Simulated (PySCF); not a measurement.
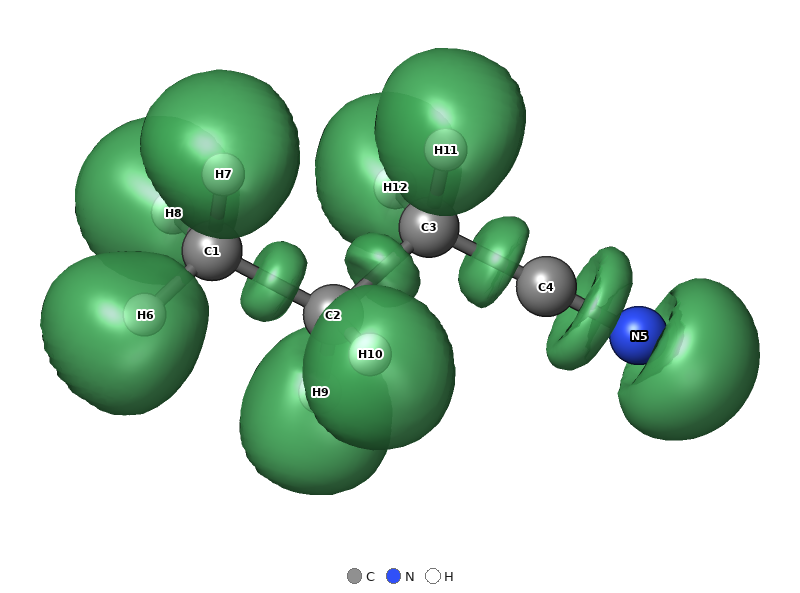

Figure. C4H7N (Butanenitrile). Isosurface of the electron localisation function at 0.8 (green), seen at a tilt. Only the valence region is drawn (cores and ρ < 0.01 e/Å³ removed).

Geometry: PBE0-D3(BJ)/def2-SVP.

The calculation used PBE0/pcSseg-1, SCF density, gas phase, non-relativistic in PySCF 2.14.0.

```xyz
12

C    -1.5782   -0.2448   -0.0852
C    -0.1294   -0.5545    0.2492
C     0.7998    0.6152   -0.0859
C     2.1980    0.3435    0.2232
N     3.3004    0.1052    0.4825
H    -2.2313   -1.0941    0.1621
H    -1.9422    0.6301    0.4765
H    -1.7059   -0.0273   -1.1576
H     0.2079   -1.4476   -0.3008
H    -0.0270   -0.7972    1.3191
H     0.4961    1.5191    0.4688
H     0.7272    0.8696   -1.1567
```

**Describe the localisation domains.**

The ELF exceeds this value in three regions between bonded C–C atoms (shared pairs), one region between bonded C–N atoms (shared pairs), seven regions around hydrogen nuclei and one lobe on N, pointing away from the bonds (lone pairs).

Values along some short contacts:
C–N (1.16 Å): the ELF peaks at about 0.85 between the atoms (a multiple bond). C–C (1.46 Å): the ELF peaks at about 0.95 between the atoms; localised, covalent bonding.

The PBE0/pcSseg-1 NMR shielding run behind this (12 atoms in its input) needed 11 s (wall time) on one thread of Arm Neoverse V1, with a peak memory of 0.54 GiB. The host was shared, so the time is rough.
